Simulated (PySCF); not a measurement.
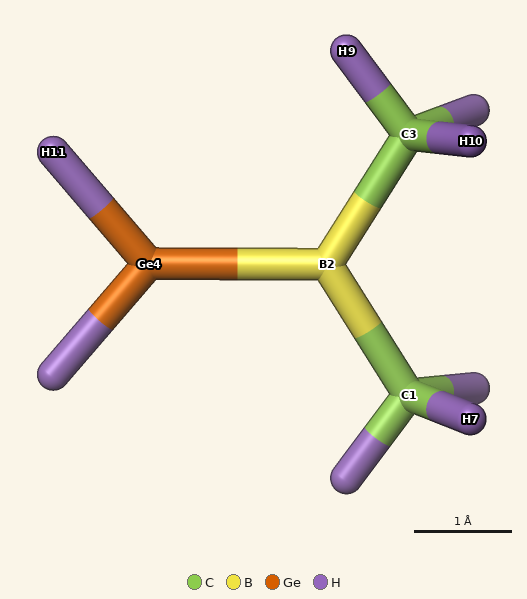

Fig. 1: The starting structure (stick view, seen at a tilt; atoms are numbered from 1 in the order of the input). Sticks mark near contacts.

## Saddle-point search, with input and output: C₂H₈BGe (charge −1)

The run: saddle-point search of C₂H₈BGe, charge −1, SMILES C[B](C)[GeH2-]. Method and program: B3LYP-D3(BJ)/def2-SVP saddle search from the GFN2-xTB point and Hessian, gas phase (PySCF 2.14.0).

Output
```
step      E/eV     max force
  0    -59391.82774   1.9958
  1    -59391.95474   0.7264
  2    -59391.95737   0.2008
  3    -59391.96386   0.1121
  4    -59391.96325   0.0881
  5    -59391.96445   0.0640
  6    -59391.96448   0.0185
  7    -59391.96455   0.0100
```

Trajectory as extended XYZ (Å, eV, eV/Å), 8 frames, from step=0 to step=7
```
12
Properties=species:S:1:pos:R:3:forces:R:3 step=0 energy=-59391.82774
C    -0.7580   -1.3932    0.0865    0.4410   0.2360  -0.0310
B     0.0511    0.0014   -0.0029   -1.9920  -0.0550   0.1100
C    -0.8381    1.3494    0.0016    0.4540  -0.2130  -0.0180
Ge    1.8949    0.0521   -0.1046    1.5930   0.0430  -0.0880
H    -0.0868   -2.2558    0.0785    0.1900  -0.3670   0.0020
H    -1.3626   -1.4752    0.9990   -0.2420   0.0580   0.3490
H    -1.4570   -1.5325   -0.7482   -0.2780   0.0360  -0.3240
H    -1.4451    1.4542    0.9101   -0.2380  -0.0490   0.3530
H    -0.2185    2.2473   -0.0649    0.1680   0.3770  -0.0220
H    -1.5453    1.3939   -0.8367   -0.2760  -0.0720  -0.3200
H     2.8485    1.2501   -0.1955    0.0740   0.5700  -0.0230
H     2.9170   -1.0916   -0.1227    0.1070  -0.5650   0.0130
12
Properties=species:S:1:pos:R:3:forces:R:3 step=1 energy=-59391.95474
C    -0.7527   -1.3896    0.0873   -0.0800  -0.0810   0.0050
B     0.0474    0.0011   -0.0024   -0.3250  -0.0090   0.0180
C    -0.8323    1.3458    0.0010   -0.0850   0.0770   0.0070
Ge    1.9534    0.0536   -0.1087    0.7250   0.0210  -0.0400
H    -0.1106   -2.2889    0.0806    0.0020   0.0430  -0.0010
H    -1.3736   -1.4452    1.0091    0.0200   0.0220  -0.0370
H    -1.4719   -1.5022   -0.7545    0.0250   0.0230   0.0340
H    -1.4609    1.4207    0.9164    0.0240  -0.0220  -0.0390
H    -0.2432    2.2789   -0.0584    0.0040  -0.0430   0.0000
H    -1.5518    1.3658   -0.8476    0.0240  -0.0200   0.0340
H     2.8607    1.3434   -0.2010   -0.1610  -0.2060   0.0160
H     2.9356   -1.1834   -0.1218   -0.1720   0.1960   0.0030
12
Properties=species:S:1:pos:R:3:forces:R:3 step=2 energy=-59391.95737
C    -0.7552   -1.3715    0.0970    0.0110  -0.0910  -0.0270
B     0.0781    0.0014   -0.0022   -0.2000  -0.0080   0.0160
C    -0.8334    1.3274   -0.0020   -0.0250   0.1250   0.0920
Ge    1.9979    0.0545   -0.1179   -0.0240   0.0020   0.0090
H    -0.1498   -2.2980    0.0767   -0.0300   0.0970   0.0040
H    -1.3631   -1.3960    1.0285    0.0320  -0.0170  -0.0320
H    -1.4954   -1.4450   -0.7314    0.0500  -0.0150   0.0410
H    -1.5121    1.3409    0.8847    0.1070   0.0230  -0.1220
H    -0.2774    2.2863   -0.0025   -0.0580  -0.1390  -0.0200
H    -1.5116    1.3379   -0.8842    0.0340   0.0240   0.0450
H     2.8723    1.3381   -0.2135    0.0510   0.0270  -0.0020
H     2.9496   -1.1761   -0.1333    0.0530  -0.0270  -0.0050
12
Properties=species:S:1:pos:R:3:forces:R:3 step=3 energy=-59391.96386
C    -0.7551   -1.3848    0.0872   -0.0060   0.0010  -0.0150
B     0.0571    0.0006   -0.0029   -0.1120  -0.0030   0.0020
C    -0.8335    1.3402   -0.0015    0.0090  -0.0180  -0.0270
Ge    1.9785    0.0544   -0.1065    0.0340   0.0030  -0.0050
H    -0.1242   -2.2904    0.0616    0.0060   0.0130   0.0040
H    -1.3604   -1.4349    1.0177   -0.0030  -0.0020  -0.0010
H    -1.4895   -1.4745   -0.7429    0.0140  -0.0020   0.0120
H    -1.4608    1.4052    0.9122   -0.0180   0.0030   0.0260
H    -0.2540    2.2769   -0.0645    0.0200   0.0070   0.0020
H    -1.5525    1.3445   -0.8490    0.0020  -0.0010   0.0030
H     2.8585    1.3380   -0.1934    0.0270   0.0080  -0.0010
H     2.9359   -1.1752   -0.1180    0.0280  -0.0090  -0.0010
12
Properties=species:S:1:pos:R:3:forces:R:3 step=4 energy=-59391.96325
C    -0.7549   -1.3861    0.0813   -0.0130  -0.0410   0.0760
B     0.0519    0.0024   -0.0040   -0.0390   0.0010   0.0130
C    -0.8352    1.3434    0.0107   -0.0220   0.0440   0.0200
Ge    1.9763    0.0543   -0.1158   -0.0130  -0.0100   0.0070
H    -0.1117   -2.2839    0.1319   -0.0370   0.0470  -0.0170
H    -1.4228   -1.4112    0.9729    0.0560  -0.0030  -0.0680
H    -1.4297   -1.5156   -0.7921    0.0000   0.0030   0.0100
H    -1.4399    1.4166    0.9427    0.0360  -0.0070  -0.0550
H    -0.2514    2.2787   -0.0714   -0.0270  -0.0490   0.0050
H    -1.5771    1.3466   -0.8178    0.0180   0.0050   0.0140
H     2.8629    1.3326   -0.2076    0.0210   0.0190  -0.0050
H     2.9317   -1.1777   -0.1306    0.0190  -0.0090   0.0000
12
Properties=species:S:1:pos:R:3:forces:R:3 step=5 energy=-59391.96445
C    -0.7559   -1.3873    0.0874    0.0040   0.0180   0.0010
B     0.0490    0.0013   -0.0027   -0.0300  -0.0010   0.0030
C    -0.8355    1.3436    0.0016   -0.0070  -0.0030   0.0130
Ge    1.9731    0.0541   -0.1105    0.0640   0.0010  -0.0020
H    -0.1149   -2.2849    0.0828    0.0180  -0.0200  -0.0010
H    -1.3773   -1.4349    1.0067   -0.0110   0.0020   0.0150
H    -1.4724   -1.4938   -0.7544   -0.0150   0.0000  -0.0170
H    -1.4634    1.4101    0.9163    0.0030  -0.0010  -0.0040
H    -0.2477    2.2757   -0.0566    0.0060   0.0050  -0.0020
H    -1.5535    1.3567   -0.8460   -0.0070  -0.0010  -0.0070
H     2.8624    1.3348   -0.2016   -0.0120  -0.0150   0.0010
H     2.9360   -1.1756   -0.1230   -0.0130   0.0160   0.0000
12
Properties=species:S:1:pos:R:3:forces:R:3 step=6 energy=-59391.96448
C    -0.7565   -1.3866    0.0860   -0.0050  -0.0160  -0.0010
B     0.0509    0.0008   -0.0036   -0.0090   0.0000   0.0010
C    -0.8353    1.3422   -0.0002   -0.0010   0.0090  -0.0070
Ge    1.9770    0.0543   -0.1074   -0.0160   0.0010  -0.0010
H    -0.1182   -2.2876    0.0694   -0.0090   0.0160   0.0020
H    -1.3691   -1.4370    1.0122    0.0050   0.0000  -0.0100
H    -1.4833   -1.4850   -0.7494    0.0110   0.0000   0.0090
H    -1.4581    1.4122    0.9175    0.0010   0.0000  -0.0010
H    -0.2493    2.2755   -0.0669   -0.0040  -0.0090   0.0020
H    -1.5586    1.3493   -0.8442    0.0070   0.0010   0.0070
H     2.8623    1.3353   -0.1951    0.0090   0.0080  -0.0010
H     2.9383   -1.1735   -0.1184    0.0100  -0.0090   0.0000
12
Properties=species:S:1:pos:R:3:forces:R:3 step=7 energy=-59391.96455
C    -0.7563   -1.3869    0.0868    0.0000   0.0000   0.0000
B     0.0499    0.0010   -0.0024   -0.0100   0.0000   0.0000
C    -0.8355    1.3429    0.0018    0.0010  -0.0010  -0.0020
Ge    1.9756    0.0542   -0.1098    0.0050   0.0020   0.0000
H    -0.1164   -2.2862    0.0812    0.0020   0.0000   0.0000
H    -1.3777   -1.4339    1.0068   -0.0010   0.0000   0.0020
H    -1.4741   -1.4912   -0.7550   -0.0010   0.0000  -0.0010
H    -1.4609    1.4107    0.9177   -0.0010   0.0000   0.0020
H    -0.2484    2.2754   -0.0603    0.0010   0.0000   0.0000
H    -1.5559    1.3533   -0.8443    0.0000   0.0000   0.0000
H     2.8623    1.3350   -0.2002    0.0020   0.0000   0.0000
H     2.9373   -1.1743   -0.1223    0.0020  -0.0020   0.0000
```

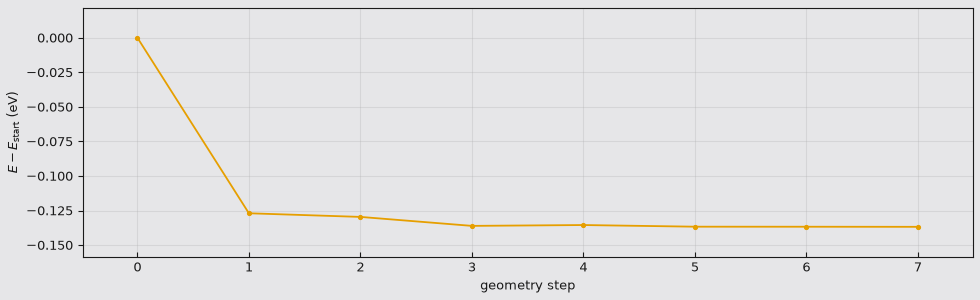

Fig. 2: Progress of the saddle-point search, step by step (steps are counted from 0).

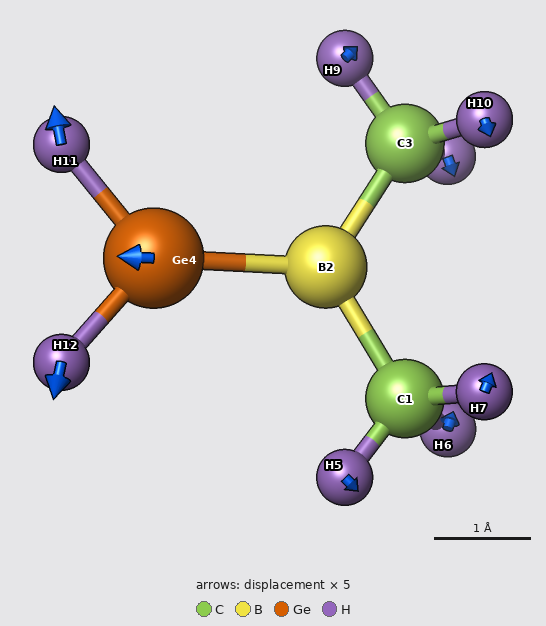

Fig. 3: The starting structure with the displacements as blue arrows, magnified 5 times (ball-and-stick view, seen at a tilt). The two geometries are laid on each other by the best rigid fit. The energy falls by 0.137 eV in 7 geometry steps. Largest force component: 2 eV/Å at the start, 0.01 eV/Å at the end. The atom that moves furthest after the best rigid fit is H11 (0.086 Å). Largest moves by element: H 0.086 Å, Ge 0.081 Å, C 0.007 Å, B 0.001 Å. Distances before and after: B2–Ge4 1.847 → 1.929 Å, Ge4–H11 1.534 → 1.560 Å, C1–H6 1.098 → 1.111 Å, C1–H5 1.093 → 1.104 Å. Among the angles that change: H11–Ge4–H12 99.6° → 107.2°, B2–Ge4–H11 130.2° → 126.4°, B2–C1–H5 111.9° → 114.4°. (Atoms are counted from 1 in the order of the input.)

The run was set up as follows.

Input
```
{"job": {"xc": "B3LYP", "basis": "def2-SVP", "kind": "refine"}, "charge": -1, "multiplicity": 1}
C     -0.758030    -1.393244     0.086540
B      0.051092     0.001390    -0.002928
C     -0.838103     1.349351     0.001552
Ge     1.894914     0.052094    -0.104637
H     -0.086784    -2.255782     0.078537
H     -1.362649    -1.475216     0.998989
H     -1.457032    -1.532479    -0.748246
H     -1.445107     1.454189     0.910093
H     -0.218454     2.247260    -0.064907
H     -1.545311     1.393896    -0.836732
H      2.848511     1.250127    -0.195537
H      2.916953    -1.091585    -0.122724
```

The first line tells a small driver script what to run in PySCF; the rest is the geometry in Å.

Run as:
```bash
OMP_NUM_THREADS=1 python <driver script> task.json out
```

Summary

```tsv
quantity	value
outcome	converged
total energy	−2182.614458 hartree
hardware	1 CPU thread, shared host
wall time	51 s
peak memory	0.56 GiB
```

Hardware: one thread of Arm Neoverse V1. The machine was shared with other jobs.
